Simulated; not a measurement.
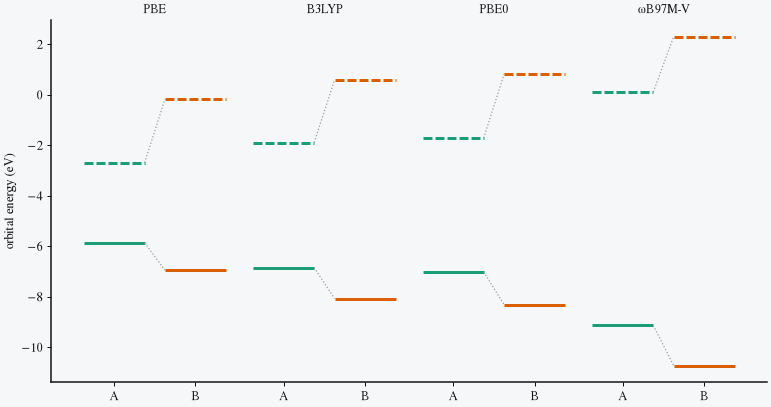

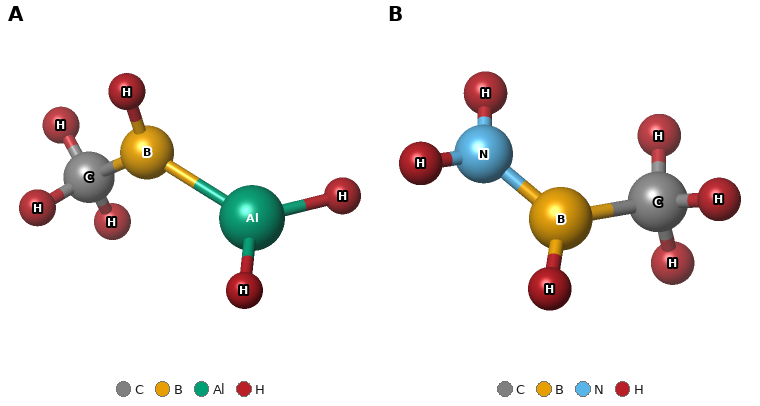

One change: A, CH₆AlB (SMILES C[BH][AlH2]), becomes B, CH₆BN (SMILES CBN). AlH₂ on B is replaced by NH₂. HOMO (solid) and LUMO (dashed) computed in def2-TZVPP at PBE0-D4/def2-TZVP geometries, both minima by their frequencies, gas phase. Empty levels above zero depend strongly on the basis.

Q: What does the change do to HOMO and LUMO?

A: PBE: the HOMO falls by 1.08 eV, the LUMO rises by 2.51 eV, and the separation goes from 3.18 to 6.77 eV. B3LYP: the HOMO falls by 1.23 eV, the LUMO rises by 2.47 eV, and the separation goes from 4.95 to 8.65 eV. PBE0: the HOMO falls by 1.30 eV, the LUMO rises by 2.53 eV, and the separation goes from 5.30 to 9.14 eV. ωB97M-V: the HOMO falls by 1.59 eV, the LUMO rises by 2.19 eV, and the separation goes from 9.25 to 13.02 eV.

Q: Do the functionals agree on the effect?

A: They agree on the direction for both levels; the HOMO shift lies between −1.59 and −1.08 eV and the LUMO shift between 2.19 and 2.53 eV, while the separations themselves differ by up to 6.3 eV between functionals.
